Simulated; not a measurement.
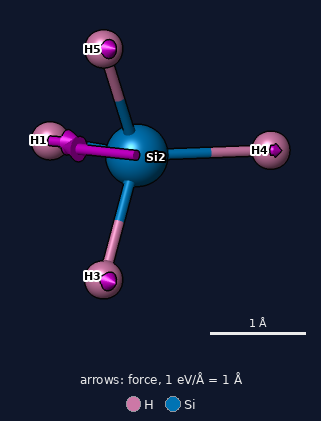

Starting geometry of SiH4 with the computed forces as purple arrows. Style: ball-and-stick. Shown face on.

Method: RKS PBE0-D4/def2-TZVP. Set-up: force threshold 0.005 eV/Å; at most 200 steps.

Question: What follows when this structure is relaxed?

Answer: It isn't relaxed: the largest force vector, on Si2, is 1.04 eV/Å. The final displacements follow the starting forces only in part (cosine between the two patterns 0.62). Over 3 accepted moves (4 points after the start) the energy falls by 0.71 kcal/mol. The largest force component goes from 0.94 to 0.00044 eV/Å. The line search rejected the trial step at point 2 of the run, counted from 0. The largest move after the best rigid fit is that of Si2, 0.047 Å. Largest moves by element: Si 0.047 Å, H 0.037 Å. Some distances before and after: H1–Si2 1.514 → 1.485 Å, Si2–H3 1.480 → 1.485 Å. Bond angles that change, for instance: H1–Si2–H3 105.4° → 109.5°, H3–Si2–H4 112.0° → 109.5°. The run took 1.4 s on 2 threads of Intel Xeon 6975P-C (shared host).
